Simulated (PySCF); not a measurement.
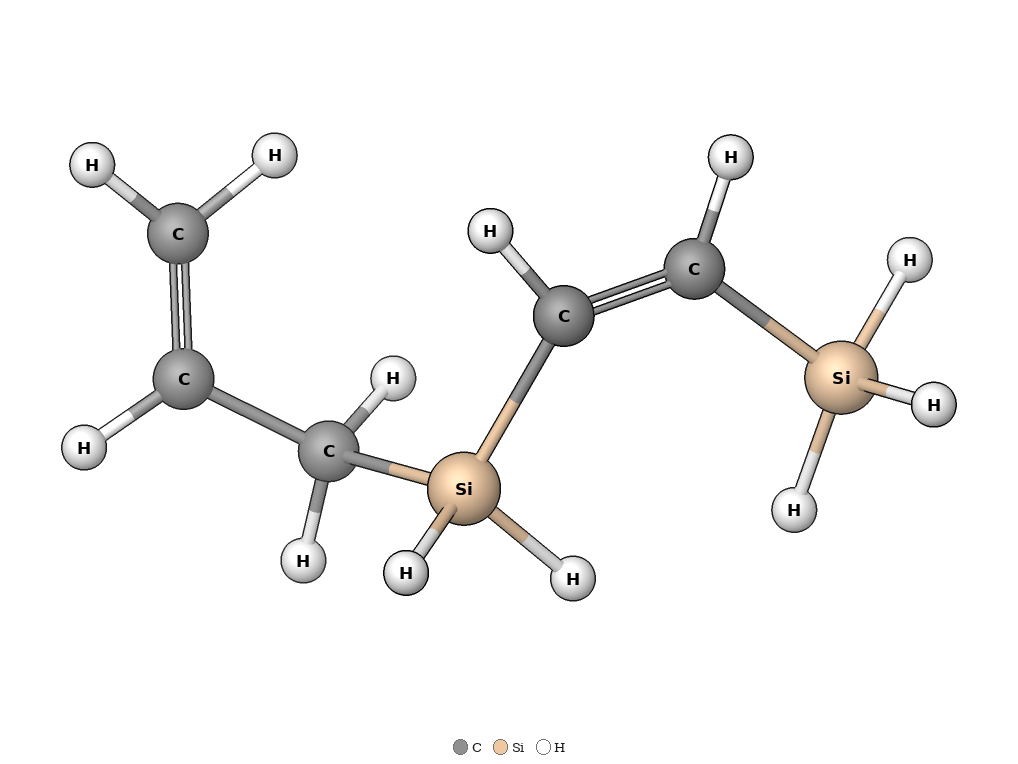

Geometry: a frame of a GFN2-xTB molecular-dynamics simulation, not a minimum. Method: PBE0/pcSseg-1, gas phase (PySCF 2.14.0).

Estimate the HOMO–LUMO gap.

Answer. 6.22 eV.

What is the dipole moment?

Answer. 0.42 D.

Give the HOMO energy (Kohn–Sham orbital) at this level.

Answer. −7.13 eV.

The PBE0/pcSseg-1 NMR shielding run behind this (19 atoms in its input) took 90 s of wall time on one thread (processor not recorded).
